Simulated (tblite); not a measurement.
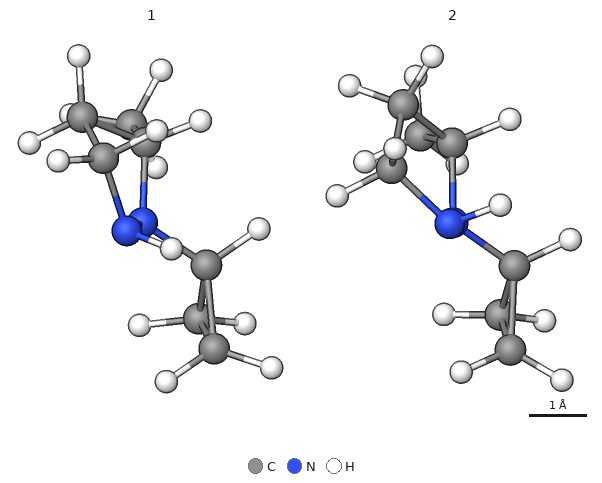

Two geometries of C7H14N2, drawn at one scale. One is the start of a relaxation, the other its converged end. The picture is a ball-and-stick view, seen from a free direction.

All numbers below come from GFN2-xTB geometry optimisation, gas phase (tblite). 

Question: Which one is relaxed?

Answer: Structure 2 is the relaxed one. The energy falls by 0.844 eV in 127 geometry steps. The largest move after the best rigid fit is that of an H atom, 1.27 Å. Largest moves by element: H 1.27 Å, N 0.44 Å, C 0.43 Å. Near-neighbour distances that change, for instance: C–C 1.478 → 1.545 Å, C–H 1.143 → 1.089 Å, N–N 1.385 → 1.427 Å, C–H 1.115 → 1.078 Å. Among the angles between lasting bonds that change: N–C–H 114.1° → 107.2°, C–C–H 110.8° → 117.4°, N–N–H 115.8° → 109.8°. Among other motions, torsion angles change about C–C by about 70°, C–N by about 65°, C–C by about 45°.

Time and hardware: the GFN2-xTB geometry optimisation behind this (23 atoms in its input) took 1.2 s of wall time on one thread of AMD EPYC 7B13, with a peak memory of 0.18 GiB. The host was shared with other jobs.
